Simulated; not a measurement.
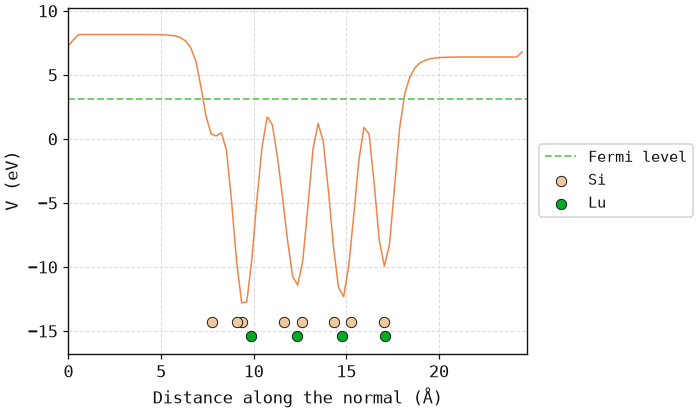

Plane-averaged electrostatic potential energy of an electron across the slab; circles at the bottom mark the heights of the atoms (positions after relaxation).

Structure: a (101) slab cut from LuSi2 (P6/mmm), ended by Lu above and Si below, 12 atoms in the cell; a = 4.06 Å, b = 5.48 Å, c = 24.75 Å, α = 90.00°, β = 90.00°, γ = 111.71°.

Method: DFT PBEsol, scalar-relativistic, plane waves, PAW, no spin polarisation, 9×7×1 k mesh, 420 eV cutoff, Gaussian smearing of 0.1 eV.

Read off the work function of each face.

The work function is 3.25 eV at the right face and 5.00 eV at the left.

Do the two faces differ, and what does that say about the slab's dipole?

The vacuum level is 1.75 eV higher at the left than at the right, so the slab carries a dipole along its normal; the ramp in the vacuum, at or near the edge of the plot, is the dipole correction that keeps each side flat.

Spin-orbit coupling is left out, which matters for Lu.

Run time: the PBEsol relaxation behind this (12 atoms in its input) took 30 min on 2 threads of Arm Neoverse V1, with a peak memory of 1.4 GiB. The host was shared, so the time is rough. The program was a development build.
